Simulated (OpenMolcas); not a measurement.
## Multiconfigurational calculation for Ti³⁺ complex

- system: Ti³⁺ with 6 ligands (OH; octahedron, 2 Å), neutralised by 6 outer point charges of +0.5 e, whose field is part of the energies.
- method: state-averaged SS-CASPT2, IPEA shift 0.25, imaginary shift 0.1 hartree, closed shells 3s 3p of the metal and the valence shells of the ligands correlated, active space 1 electron in the shell 3d, basis ANO-RCC-VTZP on the metal and ANO-RCC-VDZP on the ligands, DKH2 scalar Hamiltonian, spin-orbit coupling by RASSI with atomic mean-field integrals (OpenMolcas)

The input:
```
&GATEWAY
Coord
13

Ti 0.0 0.0 0.0
O 2.000000 0.000000 0.000000
H 2.409940 0.879119 0.000000
O 0.000000 2.000000 0.000000
H 0.000000 2.409940 0.879119
O -2.000000 0.000000 0.000000
H -2.409940 -0.879119 0.000000
O 0.000000 -2.000000 0.000000
H 0.000000 -2.409940 -0.879119
O 0.000000 0.000000 2.000000
H 0.879119 0.000000 2.409940
O 0.000000 0.000000 -2.000000
H -0.879119 0.000000 -2.409940
Basis=Ti.ANO-RCC-VTZP,H.ANO-RCC-VDZP,O.ANO-RCC-VDZP
Group=XYZ
NoMove
AngMom=0.0 0.0 0.0
AMFI
RICD
XField
3 Angstrom 0
5.800000 0.000000 0.000000 0.500000
0.000000 5.800000 0.000000 0.500000
0.000000 0.000000 5.800000 0.500000
&SEWARD
&RASSCF
FileOrb=start.orb
Symmetry=1
Spin=2
nActEl=1 0 0
Inactive=18 21
Ras2=5 0
CIRoot=5 5 1
SDav=5
CIMx=300
Iter=150 100
PrWF=0.3
OrbListing=Nothing
MaxOrb=0
LevShft=1.0
>>> COPY $Project.JobIph JOB001
&RASSI
NrOfJobIphs=1 5
1 2 3 4 5
IphNames
JOB001
EJob
SpinOrbit
DIPRint=1.0
SOCoupling=1000.0
Subsets=2
Property=9
'ANGMOM' 1 'ANGMOM' 2 'ANGMOM' 3 'MLTPL  1' 1 'MLTPL  1' 2 'MLTPL  1' 3
'AMFI' 1 'AMFI' 2 'AMFI' 3
SOProperty=3
'ANGMOM' 1 'ANGMOM' 2 'ANGMOM' 3
>>> COPY JOB001 $Project.JobIph
&CASPT2
Multistate=5 1 2 3 4 5
NoMult
Frozen=5 6
IPEA=0.25
Imaginary=0.1
MaxIter=60
WThr=0.0 0.3 0.05
PrWF=0.5
NoMix
```

The file start.orb holds starting orbitals from an earlier step. A driver script formed the levels outside the program, from RASSI's spin-orbit matrix and the CASPT2 energies (for multi-state variants, the effective Hamiltonian), averaged over the components of each term or state. The log and the time are those of the CASPT2 step.

Hardware: 1 thread of Arm Neoverse V1, 24 GiB of memory available, shared host.

Command:
```bash
OMP_NUM_THREADS=1 MOLCAS_MEM=2457 MOLCAS_PROJECT=a pymolcas a.inp > a.log  # once for each step of the input, in one work folder
```

Output (extracts):
```
--- CASPT2 ---
Orbital specifications:
      -----------------------

      Symmetry species                           1   2
                                                ag  au
      Frozen orbitals                            5   6
      Inactive orbitals                         13  15
      Active orbitals                            5   0
      Secondary orbitals                        64  65
      Deleted orbitals                           0   0
      Number of basis functions                 87  86
Type of calculation                        SS-CASPT2
      Fock operator                              state-specific
      IPEA shift                                 0.25
      Real shift                                 0.00
      Imaginary shift                            0.10
      The input orbitals will be transformed to quasi-canonical
Reference energy:       -1306.5335392419
      E2 (Non-variational):      -1.7049315124
      Shift correction:          -0.0016841888
      E2 (Variational):          -1.7066157012
      Total energy:           -1308.2401549431
      Residual norm:              0.0000001413
      Reference weight:           0.67538
      Contributions to the CASPT2 correlation energy
      Active & Virtual Only:          0.0000000027
      One Inactive Excited:          -0.0731011117
      Two Inactive Excited:          -1.6318304034
Reference energy:       -1306.5335392419
      E2 (Non-variational):      -1.7049238178
      Shift correction:          -0.0016841499
      E2 (Variational):          -1.7066079678
      Total energy:           -1308.2401472097
      Residual norm:              0.0000001413
      Reference weight:           0.67538
      Contributions to the CASPT2 correlation energy
      Active & Virtual Only:          0.0000000027
      One Inactive Excited:          -0.0730922776
      Two Inactive Excited:          -1.6318315430
::    CASPT2 Root  1     Total energy:  -1308.24015494
::    CASPT2 Root  2     Total energy:  -1308.24014721
::    CASPT2 Root  3     Total energy:  -1308.23756199
::    CASPT2 Root  4     Total energy:  -1308.15788920
::    CASPT2 Root  5     Total energy:  -1308.15791107
```

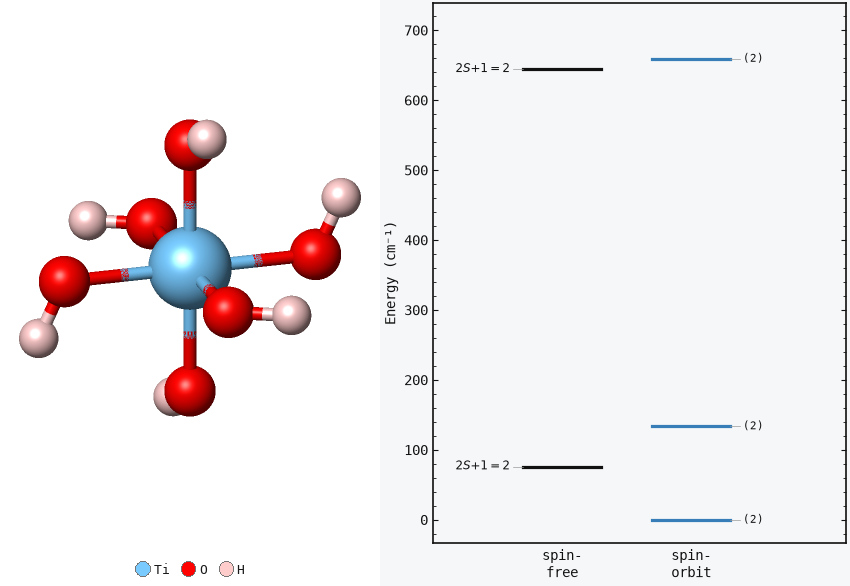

Fig. 1: Ti³⁺ (3d) with 6 ligands, OH⁻, at 2 Å (arrangement: octahedron, Ci), neutralised by outer point charges of +0.5 e, and its levels. Labels give the representation in O, Td, D4 or D3 as the site allows (double group for half-integer spin) where it could be assigned and, in brackets, the degeneracy; spin-free states, where drawn, share the zero of the spin-orbit levels. The ground level is a Kramers doublet, 100 % from states of spin multiplicity 2. Its principal g values are all close to zero. The next level lies at 134 cm⁻¹.

Summary:

```
                                 quantity                value
                                  outcome            converged
      energy of the lowest spin-free term  −1308.24015 hartree
    energy of the lowest spin-orbit level  −1308.24050 hartree
                CASPT2 correlation energy      −1.7066 hartree
largest spread among components of a term             4.8 cm⁻¹
                  lowest reference weight                0.674
                                wall time                 33 s
                              peak memory              0.2 GiB
```

Notes:

Caveats: orbital doublet at a regular site, Jahn-Teller distortion not allowed for; distances are set from ionic radii, not optimised.
